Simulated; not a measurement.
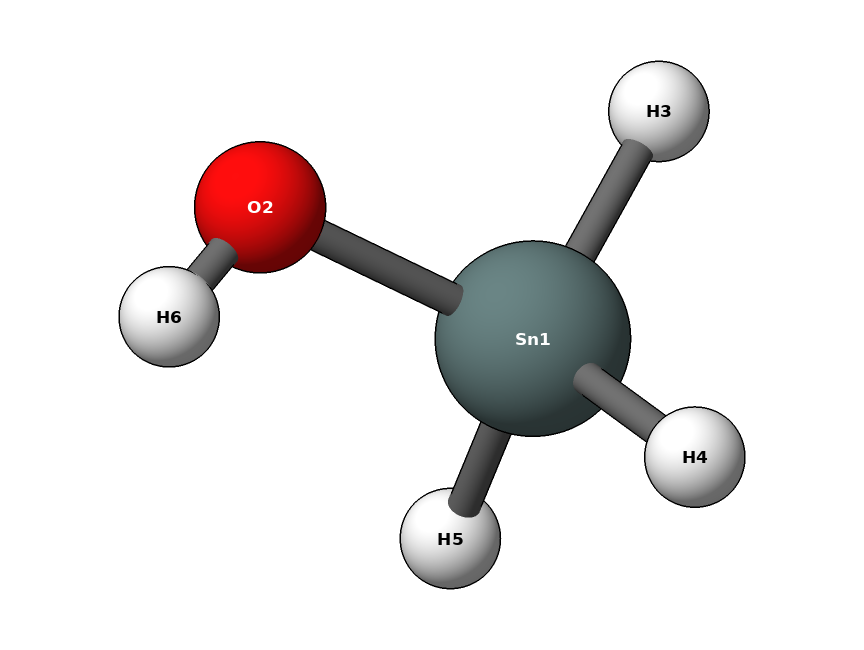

The questions are on Mulliken charges. The computed structure is the end point of a PBE0-D4/def2-TZVP optimisation. Level of theory: RKS PBE0-D4/def2-TZVP, core potentials on Sn.

Give the Mulliken charges atom by atom.

| atom | value (e) |
| --- | --- |
| Sn1 | 0.56 |
| O2 | −0.69 |
| H3 | −0.05 |
| H4 | −0.06 |
| H5 | −0.06 |
| H6 | 0.31 |

Mulliken values depend strongly on the basis set and can even reverse the polarity of a bond.

Timing: the PBE0-D4/def2-TZVP relaxation behind this (6 atoms in its input) needed 5.5 s on 8 threads of Arm Neoverse V2. The host was shared, so the time is rough. The program was a development build.
